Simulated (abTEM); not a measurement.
# Diffracted beams against thickness: TaO₂ along [110]

TaO₂ (space group P4₂/mnm, No. 136), a = 4.956 Å and c = 2.942 Å. A parallel beam of 200 keV electrons enters along [110]; the intensities behind ever thicker crystals come from a multislice simulation (abTEM), averaged over 3 snapshots of vibrating atoms. Each diffracted beam stands for itself alone; its equivalents by symmetry are as strong.

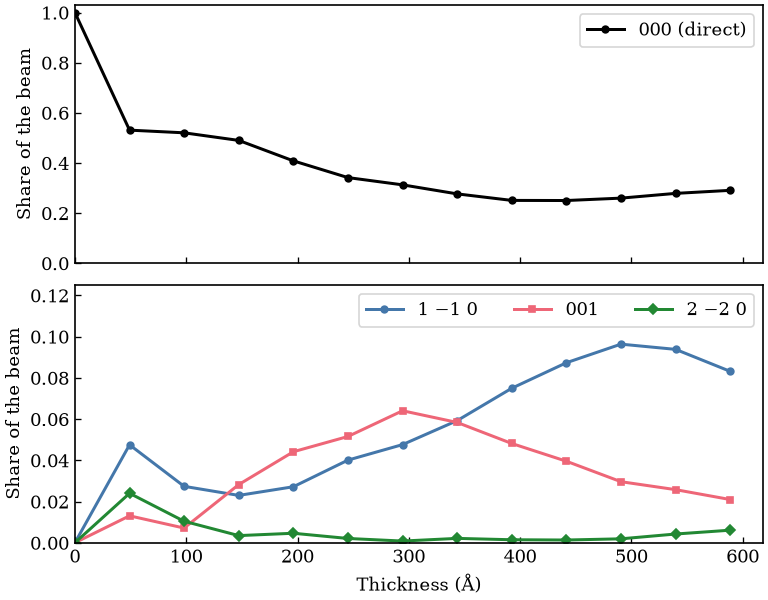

The direct beam weakens to 25 % at 442 Å and stands at 29 % at 589 Å. The strongest diffracted beam, 1 −1 0, reaches 9.6 % at 491 Å. The potential includes the change by bonding. With free atoms instead, the largest difference among the thicknesses shown is on 000 at 294 Å: 27.3 instead of 31.3 %. The points lie 49 Å apart, so quicker swings would not show. Whether TaO₂ takes this structure at room conditions isn't tested here.

Measured cost: 50 s on 1 thread of Arm Neoverse V2, shared host (abTEM, diffraction pattern, TaO2).
